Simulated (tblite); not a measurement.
# Geometry relaxation, with input and output: CH₁₆ClF₂N₃O₂Si₆ (part 1 of 2)

The run: geometry relaxation of CH₁₆ClF₂N₃O₂Si₆. Method and program: GFN2-xTB geometry optimisation, gas phase (tblite 0.8.0).

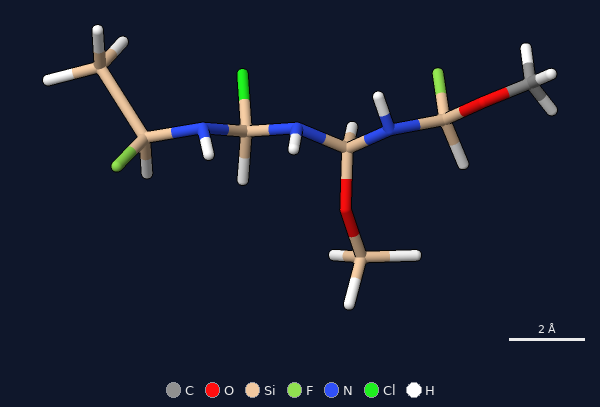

Fig. 1: The input geometry (stick view, seen at a tilt).

Input
```
{"job": {"xc": "GFN2-xTB", "basis": "xTB", "kind": "relax"}, "charge": 0, "multiplicity": 1}
C      5.613300     1.896800     0.679400
O      4.406300     1.303400     1.141900
Si     3.417800     0.577800     0.051100
F      3.100200     1.651400    -1.112800
N      1.982500     0.248100     0.875100
Si     0.896300    -0.512100    -0.150200
N     -0.496800     0.003200     0.613300
Si    -1.854800    -0.355800    -0.279100
Cl    -2.130000     0.976700    -1.792700
N     -3.032300    -0.231100     0.918300
Si    -4.557200    -0.734400     0.366700
F     -5.215100    -1.418500     1.666700
Si    -5.960200     0.946400    -0.426400
O      1.020300    -2.126500     0.099000
Si     1.581600    -3.465500    -0.666500
H      6.254300     1.166300     0.206000
H      6.144500     2.310700     1.544800
H      5.389600     2.723100    -0.004300
H      4.033800    -0.634900    -0.501600
H      1.584500     1.141200     1.139700
H      0.955100    -0.102200    -1.558400
H     -0.533000    -0.460700     1.515700
H     -1.818600    -1.734800    -0.786700
H     -2.789900    -0.834200     1.692900
H     -4.399700    -1.813700    -0.629500
H     -6.120000     2.049600     0.555600
H     -7.306200     0.397900    -0.730400
H     -5.430600     1.516800    -1.703200
H      3.026100    -3.303400    -0.978500
H      1.386500    -4.661200     0.202300
H      0.839600    -3.654800    -1.933700
```

The first line tells a small driver script what to run in tblite; the rest is the geometry in Å.

Hardware: 1 CPU thread, shared host.

Launch command:
```bash
OMP_NUM_THREADS=1 python <driver script> task.json out
```

Log
```
step      E/eV     max force
  0   -1416.17387    2.091
  1   -1416.41378    0.972
  2   -1416.52273    0.708
  3   -1416.61417    0.887
  4   -1416.69974    0.631
  5   -1416.78283    0.524
  6   -1416.87493    0.664
  7   -1416.97290    0.834
  8   -1417.05245    0.616
  9   -1417.10917    0.428
 10   -1417.15173    0.384
 11   -1417.18463    0.368
 12   -1417.21277    0.364
 13   -1417.23963    0.321
 14   -1417.26472    0.334
 15   -1417.28793    0.258
 16   -1417.30599    0.331
 17   -1417.32355    0.250
 18   -1417.33998    0.208
 19   -1417.35527    0.260
 20   -1417.36371    0.273
 21   -1417.37345    0.177
 22   -1417.38046    0.164
 23   -1417.38673    0.185
 24   -1417.39151    0.166
 25   -1417.39589    0.170
 26   -1417.39986    0.135
 27   -1417.40299    0.110
 28   -1417.40515    0.109
 29   -1417.40731    0.095
 30   -1417.41035    0.113
 31   -1417.41399    0.122
 32   -1417.41701    0.099
 33   -1417.41903    0.110
 34   -1417.42088    0.101
 35   -1417.42323    0.102
 36   -1417.42634    0.117
 37   -1417.42970    0.107
 38   -1417.43297    0.136
 39   -1417.43616    0.130
 40   -1417.43986    0.116
 41   -1417.44445    0.145
 42   -1417.44912    0.132
 43   -1417.45316    0.108
 44   -1417.45628    0.102
 45   -1417.45887    0.126
 46   -1417.46156    0.110
 47   -1417.46462    0.176
 48   -1417.46834    0.144
 49   -1417.47336    0.114
 50   -1417.47701    0.115
 51   -1417.47969    0.123
 52   -1417.48290    0.117
 53   -1417.48685    0.142
 54   -1417.49181    0.145
 55   -1417.49667    0.146
 56   -1417.50052    0.162
 57   -1417.50428    0.120
 58   -1417.50712    0.118
 59   -1417.51091    0.120
 60   -1417.51535    0.124
 61   -1417.52075    0.133
 62   -1417.52563    0.126
 63   -1417.52983    0.141
 64   -1417.53329    0.122
 65   -1417.53584    0.118
 66   -1417.53800    0.154
 67   -1417.54024    0.096
 68   -1417.54362    0.092
 69   -1417.54585    0.107
 70   -1417.54865    0.102
 71   -1417.55032    0.077
 72   -1417.55207    0.079
 73   -1417.55414    0.106
 74   -1417.55650    0.124
 75   -1417.55830    0.088
 76   -1417.55949    0.064
 77   -1417.56060    0.074
 78   -1417.56201    0.106
 79   -1417.56368    0.110
 80   -1417.56522    0.073
 81   -1417.56641    0.057
 82   -1417.56764    0.084
 83   -1417.56933    0.103
 84   -1417.57146    0.095
 85   -1417.57337    0.102
 86   -1417.57497    0.082
 87   -1417.57649    0.093
 88   -1417.57814    0.101
 89   -1417.57972    0.099
 90   -1417.58097    0.068
 91   -1417.58186    0.052
 92   -1417.58258    0.070
 93   -1417.58324    0.065
 94   -1417.58389    0.060
 95   -1417.58451    0.079
 96   -1417.58512    0.076
 97   -1417.58568    0.054
 98   -1417.58620    0.067
 99   -1417.58670    0.082
100   -1417.58724    0.078
101   -1417.58779    0.056
102   -1417.58830    0.054
103   -1417.58875    0.048
104   -1417.58917    0.048
105   -1417.58955    0.042
106   -1417.58994    0.038
107   -1417.58994    0.038
108   -1417.59012    0.029
109   -1417.59044    0.024
110   -1417.59056    0.026
111   -1417.59091    0.034
112   -1417.59114    0.037
113   -1417.59142    0.038
114   -1417.59168    0.035
115   -1417.59202    0.041
116   -1417.59240    0.037
117   -1417.59280    0.041
118   -1417.59316    0.037
119   -1417.59349    0.034
120   -1417.59382    0.038
121   -1417.59419    0.034
122   -1417.59463    0.039
123   -1417.59511    0.038
124   -1417.59560    0.056
125   -1417.59606    0.058
126   -1417.59651    0.043
127   -1417.59695    0.041
128   -1417.59738    0.044
129   -1417.59778    0.039
130   -1417.59818    0.037
131   -1417.59858    0.046
132   -1417.59897    0.038
133   -1417.59930    0.031
134   -1417.59955    0.027
135   -1417.59978    0.030
136   -1417.60004    0.030
137   -1417.60036    0.033
138   -1417.60069    0.038
139   -1417.60099    0.036
140   -1417.60124    0.031
141   -1417.60146    0.038
142   -1417.60165    0.035
143   -1417.60183    0.028
144   -1417.60199    0.025
145   -1417.60213    0.028
146   -1417.60230    0.029
147   -1417.60245    0.027
148   -1417.60262    0.025
149   -1417.60281    0.034
150   -1417.60305    0.037
151   -1417.60329    0.034
152   -1417.60353    0.038
153   -1417.60377    0.033
154   -1417.60404    0.035
155   -1417.60435    0.042
156   -1417.60463    0.034
157   -1417.60486    0.035
158   -1417.60511    0.035
159   -1417.60536    0.049
160   -1417.60565    0.043
161   -1417.60592    0.027
162   -1417.60603    0.028
163   -1417.60623    0.043
164   -1417.60654    0.069
165   -1417.60696    0.072
166   -1417.60729    0.042
167   -1417.60749    0.028
168   -1417.60762    0.027
169   -1417.60777    0.045
170   -1417.60798    0.050
171   -1417.60819    0.035
172   -1417.60835    0.036
173   -1417.60847    0.042
174   -1417.60858    0.029
175   -1417.60871    0.018
176   -1417.60881    0.017
177   -1417.60892    0.026
178   -1417.60903    0.026
179   -1417.60915    0.020
180   -1417.60926    0.020
181   -1417.60938    0.025
182   -1417.60953    0.038
183   -1417.60973    0.039
184   -1417.60993    0.027
185   -1417.61011    0.026
186   -1417.61026    0.029
187   -1417.61043    0.030
188   -1417.61065    0.032
189   -1417.61089    0.037
190   -1417.61108    0.048
191   -1417.61125    0.032
192   -1417.61137    0.021
193   -1417.61149    0.016
194   -1417.61162    0.016
195   -1417.61174    0.019
196   -1417.61186    0.020
197   -1417.61201    0.022
198   -1417.61219    0.024
199   -1417.61237    0.022
200   -1417.61251    0.020
201   -1417.61260    0.018
202   -1417.61268    0.018
203   -1417.61275    0.019
204   -1417.61284    0.020
205   -1417.61295    0.019
206   -1417.61306    0.021
207   -1417.61315    0.020
208   -1417.61323    0.018
209   -1417.61330    0.014
210   -1417.61336    0.012
211   -1417.61342    0.017
212   -1417.61349    0.021
213   -1417.61355    0.018
214   -1417.61361    0.014
215   -1417.61367    0.016
216   -1417.61374    0.014
217   -1417.61381    0.015
218   -1417.61387    0.012
219   -1417.61392    0.011
220   -1417.61396    0.012
221   -1417.61401    0.016
222   -1417.61407    0.015
223   -1417.61414    0.017
224   -1417.61420    0.015
225   -1417.61426    0.019
226   -1417.61432    0.023
227   -1417.61438    0.019
228   -1417.61444    0.020
229   -1417.61450    0.022
230   -1417.61457    0.024
231   -1417.61464    0.030
232   -1417.61472    0.024
233   -1417.61479    0.014
234   -1417.61486    0.014
235   -1417.61493    0.019
236   -1417.61502    0.026
237   -1417.61511    0.025
238   -1417.61522    0.021
239   -1417.61533    0.022
240   -1417.61545    0.021
241   -1417.61557    0.023
242   -1417.61570    0.027
243   -1417.61582    0.024
244   -1417.61594    0.023
245   -1417.61605    0.019
246   -1417.61614    0.031
247   -1417.61620    0.015
248   -1417.61626    0.017
249   -1417.61632    0.015
250   -1417.61637    0.015
251   -1417.61643    0.017
252   -1417.61649    0.021
253   -1417.61657    0.031
254   -1417.61665    0.031
255   -1417.61672    0.020
256   -1417.61676    0.011
257   -1417.61680    0.018
258   -1417.61683    0.023
259   -1417.61687    0.019
260   -1417.61691    0.014
261   -1417.61694    0.009
262   -1417.61696    0.010
263   -1417.61700    0.012
264   -1417.61703    0.013
265   -1417.61707    0.012
266   -1417.61709    0.010
267   -1417.61712    0.012
268   -1417.61716    0.013
269   -1417.61720    0.012
270   -1417.61725    0.012
271   -1417.61728    0.012
272   -1417.61731    0.012
273   -1417.61735    0.013
274   -1417.61739    0.013
275   -1417.61743    0.016
276   -1417.61747    0.014
277   -1417.61750    0.016
278   -1417.61754    0.016
279   -1417.61758    0.016
280   -1417.61762    0.014
281   -1417.61766    0.013
282   -1417.61770    0.017
283   -1417.61776    0.021
284   -1417.61782    0.021
285   -1417.61786    0.017
286   -1417.61789    0.012
287   -1417.61792    0.012
288   -1417.61796    0.024
289   -1417.61801    0.030
290   -1417.61807    0.028
291   -1417.61811    0.016
292   -1417.61815    0.011
293   -1417.61819    0.011
294   -1417.61822    0.013
295   -1417.61826    0.013
296   -1417.61829    0.010
297   -1417.61832    0.015
298   -1417.61835    0.014
299   -1417.61838    0.013
300   -1417.61842    0.014
301   -1417.61846    0.011
302   -1417.61849    0.014
303   -1417.61852    0.013
304   -1417.61854    0.011
305   -1417.61857    0.011
306   -1417.61859    0.011
307   -1417.61861    0.009
308   -1417.61863    0.009
309   -1417.61866    0.011
310   -1417.61868    0.012
311   -1417.61870    0.009
312   -1417.61872    0.009
313   -1417.61873    0.010
314   -1417.61875    0.012
315   -1417.61878    0.012
316   -1417.61881    0.015
317   -1417.61884    0.014
318   -1417.61887    0.012
319   -1417.61890    0.013
320   -1417.61892    0.013
321   -1417.61895    0.009
322   -1417.61897    0.008
323   -1417.61899    0.008
324   -1417.61901    0.010
325   -1417.61904    0.009
326   -1417.61906    0.010
327   -1417.61908    0.009
328   -1417.61910    0.012
329   -1417.61912    0.010
330   -1417.61914    0.009
331   -1417.61915    0.012
332   -1417.61918    0.013
333   -1417.61921    0.016
334   -1417.61924    0.013
335   -1417.61925    0.009
336   -1417.61927    0.009
337   -1417.61929    0.012
338   -1417.61932    0.013
339   -1417.61934    0.009
340   -1417.61936    0.011
341   -1417.61938    0.012
342   -1417.61942    0.017
343   -1417.61946    0.015
344   -1417.61950    0.011
345   -1417.61952    0.009
346   -1417.61954    0.017
347   -1417.61957    0.021
348   -1417.61962    0.020
349   -1417.61966    0.013
350   -1417.61970    0.012
351   -1417.61972    0.013
352   -1417.61974    0.013
353   -1417.61977    0.011
354   -1417.61980    0.016
355   -1417.61983    0.016
356   -1417.61986    0.015
357   -1417.61989    0.009
358   -1417.61991    0.010
359   -1417.61993    0.012
360   -1417.61995    0.013
361   -1417.61997    0.012
362   -1417.61999    0.009
363   -1417.62001    0.010
364   -1417.62004    0.014
365   -1417.62006    0.011
366   -1417.62008    0.008
367   -1417.62011    0.008
368   -1417.62012    0.009
369   -1417.62015    0.013
370   -1417.62017    0.014
371   -1417.62019    0.010
372   -1417.62023    0.016
373   -1417.62027    0.017
374   -1417.62031    0.014
375   -1417.62036    0.015
376   -1417.62041    0.015
377   -1417.62047    0.017
378   -1417.62054    0.020
379   -1417.62061    0.016
380   -1417.62068    0.016
381   -1417.62074    0.021
382   -1417.62080    0.022
383   -1417.62088    0.018
384   -1417.62103    0.017
385   -1417.62108    0.019
386   -1417.62114    0.015
387   -1417.62119    0.013
388   -1417.62125    0.015
389   -1417.62133    0.019
390   -1417.62141    0.021
391   -1417.62147    0.012
392   -1417.62151    0.013
393   -1417.62156    0.015
394   -1417.62162    0.017
395   -1417.62167    0.022
396   -1417.62176    0.020
397   -1417.62185    0.019
398   -1417.62192    0.016
399   -1417.62201    0.018
400   -1417.62209    0.022
401   -1417.62217    0.017
402   -1417.62223    0.016
403   -1417.62228    0.017
404   -1417.62235    0.019
405   -1417.62246    0.021
406   -1417.62254    0.021
407   -1417.62268    0.019
408   -1417.62278    0.016
409   -1417.62286    0.019
410   -1417.62293    0.017
411   -1417.62301    0.020
412   -1417.62314    0.022
413   -1417.62331    0.023
414   -1417.62355    0.032
415   -1417.62368    0.030
416   -1417.62388    0.026
417   -1417.62404    0.023
418   -1417.62424    0.037
419   -1417.62448    0.043
420   -1417.62474    0.050
421   -1417.62491    0.035
422   -1417.62504    0.046
423   -1417.62528    0.022
424   -1417.62537    0.027
425   -1417.62548    0.020
426   -1417.62555    0.020
427   -1417.62579    0.021
428   -1417.62589    0.020
429   -1417.62605    0.018
430   -1417.62615    0.018
431   -1417.62626    0.024
432   -1417.62638    0.026
433   -1417.62651    0.026
434   -1417.62672    0.024
435   -1417.62681    0.019
436   -1417.62697    0.025
437   -1417.62711    0.023
438   -1417.62723    0.025
439   -1417.62733    0.019
440   -1417.62743    0.020
441   -1417.62755    0.030
442   -1417.62771    0.032
443   -1417.62790    0.020
444   -1417.62802    0.020
445   -1417.62819    0.021
446   -1417.62834    0.023
447   -1417.62850    0.034
448   -1417.62859    0.027
449   -1417.62873    0.020
450   -1417.62883    0.019
451   -1417.62897    0.021
452   -1417.62903    0.019
453   -1417.62914    0.017
454   -1417.62926    0.023
455   -1417.62936    0.022
456   -1417.62945    0.016
457   -1417.62954    0.020
458   -1417.62963    0.024
459   -1417.62973    0.022
460   -1417.62981    0.019
461   -1417.62988    0.020
462   -1417.62996    0.021
463   -1417.63004    0.021
464   -1417.63012    0.019
465   -1417.63017    0.013
466   -1417.63021    0.017
467   -1417.63024    0.015
468   -1417.63029    0.013
469   -1417.63033    0.012
470   -1417.63036    0.011
471   -1417.63038    0.010
472   -1417.63041    0.009
473   -1417.63044    0.010
474   -1417.63047    0.011
475   -1417.63049    0.009
476   -1417.63051    0.008
477   -1417.63053    0.008
478   -1417.63055    0.010
479   -1417.63056    0.008
480   -1417.63058    0.009
481   -1417.63059    0.007
482   -1417.63061    0.012
483   -1417.63063    0.013
484   -1417.63065    0.008
485   -1417.63067    0.009
486   -1417.63068    0.008
487   -1417.63070    0.010
488   -1417.63071    0.012
489   -1417.63073    0.012
490   -1417.63075    0.010
491   -1417.63076    0.009
492   -1417.63078    0.009
493   -1417.63079    0.009
494   -1417.63080    0.007
495   -1417.63081    0.009
496   -1417.63083    0.011
497   -1417.63085    0.011
498   -1417.63087    0.009
499   -1417.63088    0.008
500   -1417.63090    0.009
501   -1417.63092    0.011
502   -1417.63094    0.012
503   -1417.63097    0.009
504   -1417.63099    0.009
505   -1417.63100    0.009
506   -1417.63102    0.009
507   -1417.63104    0.008
508   -1417.63106    0.009
509   -1417.63107    0.010
510   -1417.63109    0.010
511   -1417.63111    0.008
512   -1417.63112    0.005
513   -1417.63113    0.006
514   -1417.63114    0.011
515   -1417.63115    0.016
516   -1417.63116    0.015
517   -1417.63118    0.011
518   -1417.63119    0.007
519   -1417.63121    0.009
520   -1417.63122    0.012
521   -1417.63123    0.012
522   -1417.63125    0.010
523   -1417.63126    0.007
524   -1417.63127    0.007
525   -1417.63128    0.008
526   -1417.63130    0.009
527   -1417.63131    0.009
528   -1417.63133    0.008
529   -1417.63134    0.008
530   -1417.63135    0.007
531   -1417.63136    0.006
532   -1417.63137    0.007
533   -1417.63139    0.008
534   -1417.63140    0.006
535   -1417.63141    0.007
536   -1417.63142    0.006
537   -1417.63143    0.007
538   -1417.63144    0.007
539   -1417.63145    0.005
540   -1417.63145    0.005
541   -1417.63146    0.005
542   -1417.63146    0.005
543   -1417.63147    0.005
544   -1417.63147    0.004
```

Run time: the GFN2-xTB geometry optimisation behind this (31 atoms in its input) took 15 s on one thread of Arm Neoverse V1. The machine was shared with other jobs, which can slow a run.
